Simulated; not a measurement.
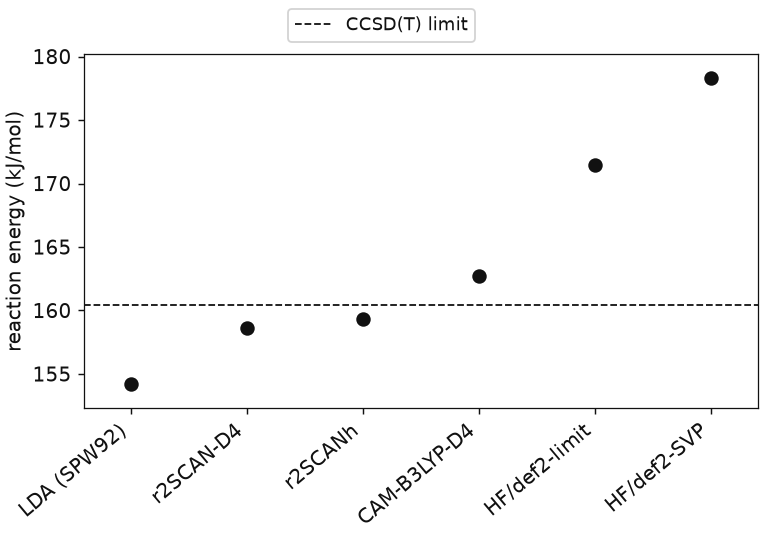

Electronic reaction energy of BGeH₄OF (FB[O][GeH3]) + CH₃F (CF) → CH₃BF₂ (FBCF) + GeH₄O ([OH][GeH3]) (SMILES in brackets) at several levels (functionals in def2-TZVPP unless a basis is named), isolated molecules at PBE0-D4 triple-zeta geometries, minima by their frequencies, no zero-point or thermal terms. The line is frozen-core CCSD(T) at the basis limit (MP2 extrapolated from triple and quadruple zeta, plus CCSD(T) less MP2 in a smaller set). No dispersion term is added to r2SCANh. The distance of HF/def2-SVP to the limit includes basis error.

Q: Which level comes closest to the line (CCSD(T) limit), and which misses most?

A: Closest r2SCANh (159.3 kJ/mol), against 160.4 kJ/mol; farthest HF/def2-SVP (178.3 kJ/mol).

Q: What range do the values span, the line included?

A: From 154.2 kJ/mol (LDA (SPW92)) to 178.3 kJ/mol (HF/def2-SVP).

Note: no scalar relativity up to krypton; outer-core shells are correlated without core-valence functions, which makes the correlated values less sure; one conformer of each flexible molecule.
